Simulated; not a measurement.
**CH3Cl3OZr: energy and gradient calculation**

The run: energy and gradient calculation of CH3Cl3OZr (Zr(OMe)Cl3). Method and program: CCSD(T)/STO-3G, RHF.

The geometry comes from this level: GFN2-xTB.

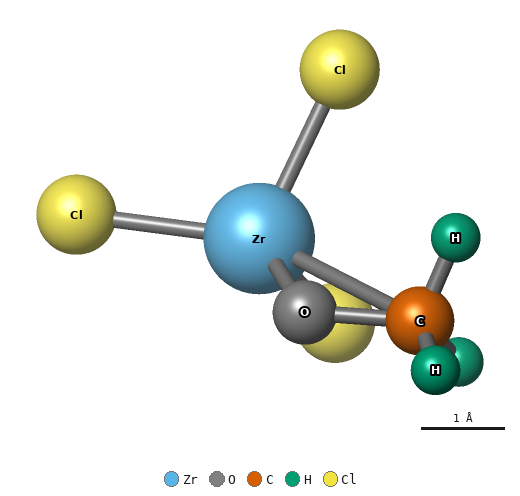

**Figure 1.** The structure as given in the input (ball-and-stick view, seen at a tilt). Sticks mark near contacts. Bond lengths as drawn: Cl–Zr 2.27 Å, C–H 1.10 to 1.11 Å, C–O 1.41 Å, C–Zr 2.77 Å and O–Zr 1.84 Å.

## The input
```yaml
crystal:
  periodic: [false, false, false]
  atoms:
    - {symbol: Zr, position_ang: [-0.412920, 0.650230, -1.042800]}
    - {symbol: O, position_ang: [-0.357160, 0.584370, 0.791810]}
    - {symbol: C, position_ang: [0.326000, -0.506870, 1.366090]}
    - {symbol: H, position_ang: [-0.120540, -1.458420, 1.017780]}
    - {symbol: H, position_ang: [0.237270, -0.451060, 2.458270]}
    - {symbol: H, position_ang: [1.396720, -0.467820, 1.090840]}
    - {symbol: Cl, position_ang: [1.720820, 0.532530, -1.799010]}
    - {symbol: Cl, position_ang: [-1.428570, 2.387140, -2.095280]}
    - {symbol: Cl, position_ang: [-1.361630, -1.270110, -1.787690]}
basis:
  gaussian:
    orbitals: STO-3G
    fitting: {mean_field: x2c-jfit, correlation: def2-SVP-rifit.json}
correlation:
  method: ccsd_t
  electrons: all
output: {forces: true, orbitals: {seedname: orbitals}}
```

Hardware: 1 thread of Intel Xeon @ 2.70GHz, 189 GiB of memory available, shared host.

Launch command:
```bash
dft run run.yaml --threads 1 --pin off --max-ram 3480MiB --events-out events.jsonl --progress --plain --runs-dir runs
```

## What the program printed
```
Functional definition: HF
  name "HF"
  exchange = exact_x
  correlation = 0
540 factors; integrals over basis functions are off by at most 3.2e1 eV
456 factors; integrals over basis functions are off by at most 5.1e2 eV
mean field evaluation 1: about -134995.8914 eV, gradient 3.4e1 eV
mean field evaluation 2: about -134999.1681 eV, gradient 2.0e1 eV
mean field evaluation 4: about -135000.3407 eV, gradient 6.8e-1 eV
mean field evaluation 8: about -134995.8914 eV, gradient 3.4e1 eV
mean field -135000.34647004 eV, -4961.1712262527 hartree, gradient 1.4e-6 eV, S^2 0.000000; 0 other end points of the search recorded, 0 dependent functions left out
reference -135000.34647004 eV, -4961.1712262527 hartree; 54, 54 occupied and 13, 13 virtual orbitals, 456 factors
second order -6.19332298 eV of doubles, -0.00000000 eV of singles
cycle   1  -6.34708962 eV  change   -1.5e-1 eV  update   1.5e-1
cycle   2  -6.77595801 eV  change   -4.3e-1 eV  update   4.5e-2
cycle   3  -6.87686027 eV  change   -1.0e-1 eV  update   2.3e-2
cycle   4  -6.88871917 eV  change   -1.2e-2 eV  update   4.5e-3
cycle   5  -6.88809244 eV  change    6.3e-4 eV  update   1.9e-3
cycle   6  -6.88788239 eV  change    2.1e-4 eV  update   5.4e-4
cycle   7  -6.88766831 eV  change    2.1e-4 eV  update   1.8e-4
cycle   8  -6.88760599 eV  change    6.2e-5 eV  update   6.1e-5
cycle   9  -6.88763142 eV  change   -2.5e-5 eV  update   2.2e-5
cycle  10  -6.88763027 eV  change    1.1e-6 eV  update   7.9e-6
perturbative correction -0.38812452 eV, -0.0142633130 hartree
the calculation of the forces begins
Total energy: -135007.62222484 eV, -4961.4386053096 hartree
Atom 0 at    -0.412920     0.650230    -1.042800 Å, force    -0.443749     0.666734    -2.720038 eV/Å
Atom 1 at    -0.357160     0.584370     0.791810 Å, force    -1.012197     1.693594     0.876042 eV/Å
Atom 2 at     0.326000    -0.506870     1.366090 Å, force     0.758725    -1.258889     1.054066 eV/Å
Atom 3 at    -0.120540    -1.458420     1.017780 Å, force     0.016580    -0.634552     0.030081 eV/Å
Atom 4 at     0.237270    -0.451060     2.458270 Å, force     0.038658    -0.155490     1.054236 eV/Å
Atom 5 at     1.396720    -0.467820     1.090840 Å, force     0.604856    -0.253682     0.033243 eV/Å
Atom 6 at     1.720820     0.532530    -1.799010 Å, force     0.976834    -0.058947    -0.113445 eV/Å
Atom 7 at    -1.428570     2.387140    -2.095280 Å, force    -0.517173     0.873415    -0.117388 eV/Å
Atom 8 at    -1.361630    -1.270110    -1.787690 Å, force    -0.422536    -0.872184    -0.096797 eV/Å
Dipole moment:     0.096813    -0.143051     0.809608 e Å
```

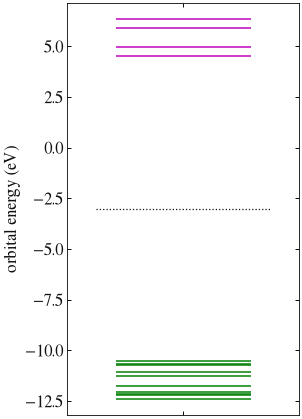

**Figure 2.** Orbital energies near the frontier (SCF reference); the dotted line parts filled from empty levels, and levels within 0.02 eV of each other stand side by side. Highest filled −10.53 eV, lowest empty 4.52 eV, 15.05 eV apart.

## Results in brief

- outcome: converged
- total energy: −4961.438605 hartree
- SCF energy: −4961.171226 hartree
- MP2 energy: −4961.398827 hartree
- CCSD energy: −4961.424342 hartree
- correlation energy: −0.267379 hartree
- (T) correction: −0.014263 hartree
- basis functions: 67
- largest force: 2.835 eV/Å
- T1 diagnostic: 0.010
- SCF solution under orbital rotations: stable
- HOMO of the SCF reference: −10.53 eV
- LUMO of the SCF reference: 4.52 eV
- wall time: 57 s
- peak memory: 1.1 GiB
